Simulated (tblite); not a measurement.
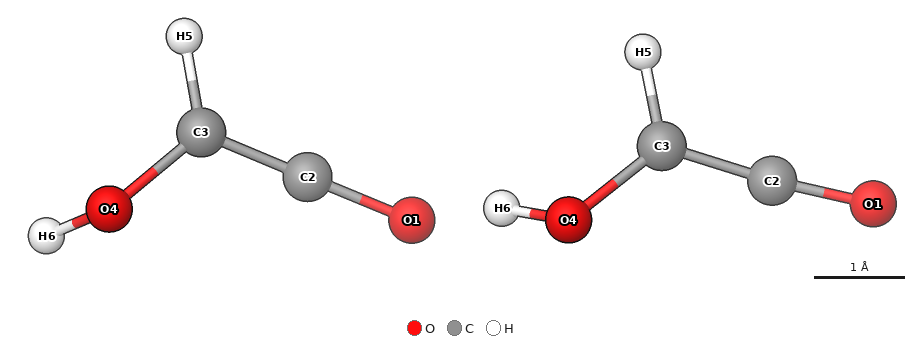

Two geometries of C2H2O2, drawn at one scale. One is the start of a relaxation, the other its converged end. A ball-and-stick model, seen face on.

Theory: GFN2-xTB geometry optimisation, gas phase in tblite 0.8.0. 

Which of the two is the end point?

The right one is the relaxed one. The atom that moves furthest after the best rigid fit is H6 (0.32 Å). By element the largest moves are H 0.32 Å, O 0.19 Å, C 0.16 Å. Near-neighbour distances that change, for instance: O1–C2 1.270 → 1.165 Å, O4–H6 1.018 → 0.964 Å, C3–H5 1.102 → 1.084 Å. Bond angles that change, for instance: C3–O4–H6 121.6° → 109.3°, C2–C3–O4 118.5° → 124.3°, C2–C3–H5 121.0° → 117.4°. Groups turn about C3–O4 by about 25°. Over 39 geometry steps the energy falls by 60.7 kJ/mol. The run took 0.11 s on 1 thread of Arm Neoverse V1, on a shared host.
